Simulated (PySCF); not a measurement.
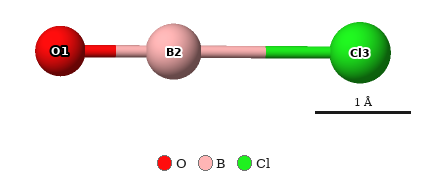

**Figure 1.** The structure (ball-and-stick view, seen on its broad side; atoms are numbered from 1 in the order of the input).

**Single-point calculation, with input and output: BClO**

- system: BClO (boron chloride oxide)
- method: RPA (PBE)/STO-3G, RKS (PySCF 2.14.0)

A bond length was changed on purpose from its optimised value.

### The program's output
```
converged SCF energy = -553.651185856571
E(RPA) = -552.862979142094  E_corr = -0.217045502686816  E_hf = -552.645933639407
Final energy -553.0450457613252
```

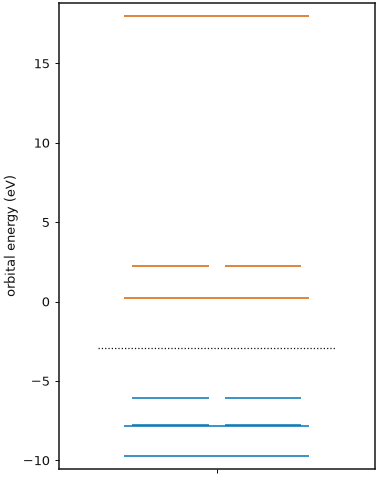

**Figure 2.** Orbital energies near the frontier (SCF reference); the dotted line parts filled from empty levels, and levels within 0.02 eV of each other stand side by side. Highest filled −6.08 eV, lowest empty 0.23 eV, 6.31 eV apart.

This output came from the following input.

### Input file (input.py)
```python
from pyscf import gto, dft
from pyscf.gw.rpa import RPA

molecule = gto.M(
    atom='''
O      2.397505     1.425018     1.474321
B      0.684506     0.405359     0.420761
Cl    -2.140379    -1.271427    -1.316119
''',
    verbose=3,
    max_memory=1860,
    basis='sto-3g',
    spin=0,
    unit='bohr',
)

myscf = dft.RKS(molecule, xc='pbe')
myscf.grids.level = 5
myscf.conv_tol = 1e-10
myscf.kernel()
if not myscf.converged:
    myscf = myscf.newton().run(myscf.mo_coeff, myscf.mo_occ)

rpa = RPA(myscf, frozen=7)
rpa.kernel()
e_exx = myscf.to_hf().energy_tot(myscf.make_rdm1())
e_final = e_exx + rpa.e_corr
print('Final energy', e_final)
```

Run as:
```bash
OMP_NUM_THREADS=1 python input.py
```

### Key numbers

- outcome: converged
- total energy: −553.045046 hartree
- SCF energy: −553.651186 hartree
- correlation energy: −0.217046 hartree
- basis functions: 19
- HOMO of the SCF reference: −6.08 eV
- LUMO of the SCF reference: 0.23 eV
- hardware: 1 thread of Arm Neoverse V1, 24 GiB of memory available, shared host
- wall time: 6.6 s
- peak memory: 0.19 GiB
